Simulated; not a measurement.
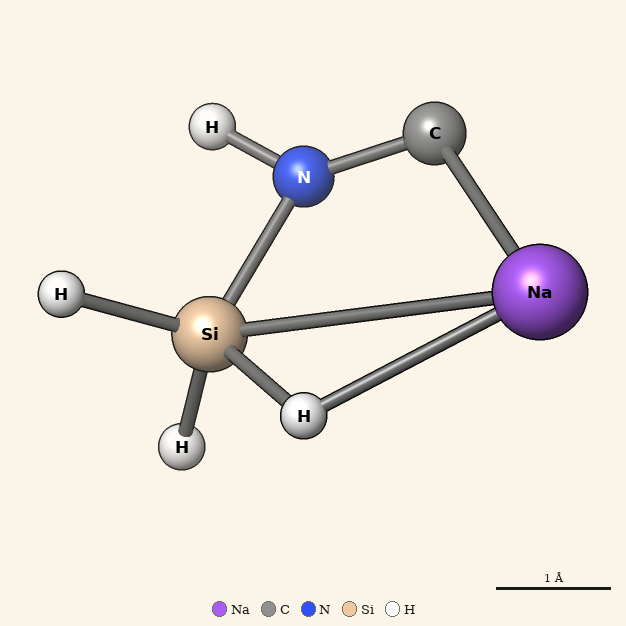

The picture shows the input geometry.

The calculation was set up as follows.

```yaml
crystal:
  periodic: [false, false, false]
  atoms:
    - {symbol: Na, position_ang: [-1.799897, 1.100607, -1.253634]}
    - {symbol: C, position_ang: [0.046713, 1.583995, 0.139274]}
    - {symbol: N, position_ang: [0.683069, 0.546957, 0.539683]}
    - {symbol: Si, position_ang: [0.265201, -1.061221, 0.125257]}
    - {symbol: H, position_ang: [1.623876, 0.344125, 0.877530]}
    - {symbol: H, position_ang: [-0.968898, -1.083795, -0.785211]}
    - {symbol: H, position_ang: [1.357770, -1.743069, -0.617290]}
    - {symbol: H, position_ang: [-0.072486, -1.872028, 1.324653]}
basis:
  gaussian: {orbitals: def2-SVP}
hamiltonian: {xc: pbe, dispersion: d4}
relax: {f_tol: 0.03, max_steps: 250}
```

Command:

```sh
dft run in.yaml --threads 2 --pin off --events-out ev --progress --plain --max-ram 4352MiB
```

Output (its end):

```
mean field -14866.40898282 eV, -546.3304533048 hartree, gradient 1.6e-5 eV, S^2 0.000000; 2 other end points of the search recorded, 0 dependent functions left out
the calculation of the forces begins
reference -14866.40902973 eV, -546.3304550286 hartree; 21, 21 occupied and 60, 60 virtual orbitals, 933 factors
Total energy: -14866.57945397 eV, -546.3367180038 hartree
Atom 0 at    -2.342295     1.355268    -0.374218 Å, force    -0.000141    -0.001555     0.000371 eV/Å
Atom 1 at    -0.012071     1.488024     0.143428 Å, force    -0.000738     0.008293     0.001035 eV/Å
Atom 2 at     0.844805     0.510614     0.256198 Å, force     0.003332    -0.005163    -0.004525 eV/Å
Atom 3 at     0.311517    -1.213752     0.009811 Å, force    -0.001149     0.004753     0.002084 eV/Å
Atom 4 at     1.854856     0.696771     0.488723 Å, force    -0.005665    -0.002750     0.000183 eV/Å
Atom 5 at    -0.234135    -1.320284    -1.382975 Å, force     0.002640     0.000818     0.000641 eV/Å
Atom 6 at     1.468047    -2.199570     0.185666 Å, force    -0.000513    -0.002941     0.000263 eV/Å
Atom 7 at    -0.755376    -1.501500     1.023630 Å, force     0.002234    -0.001455    -0.000052 eV/Å
Dipole moment:    -0.368450    -0.005564    -0.081479 e Å
```

Cost: the run behind this (8 atoms in its input) took 15 s of wall time on 2 threads of Intel Xeon 6975P-C. The host was shared with other jobs. The program was a development build.
